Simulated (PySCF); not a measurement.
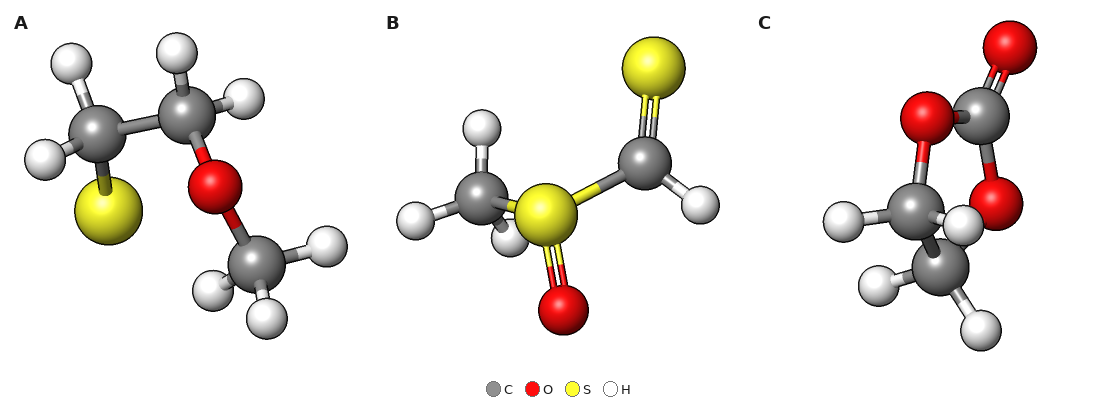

Simulated data, not a measurement (program: PySCF).

### Which panel belongs to which SMILES?
(1) C[S@@](=O)C=S
(2) O=C1OCCO1
(3) COCC[S-]

A is (3), B is (1), C is (2).

Time and hardware: 3 timed runs behind this (inputs of 9 to 12 atoms) took 27 to 47 s of wall time each, on one thread (processor not recorded).
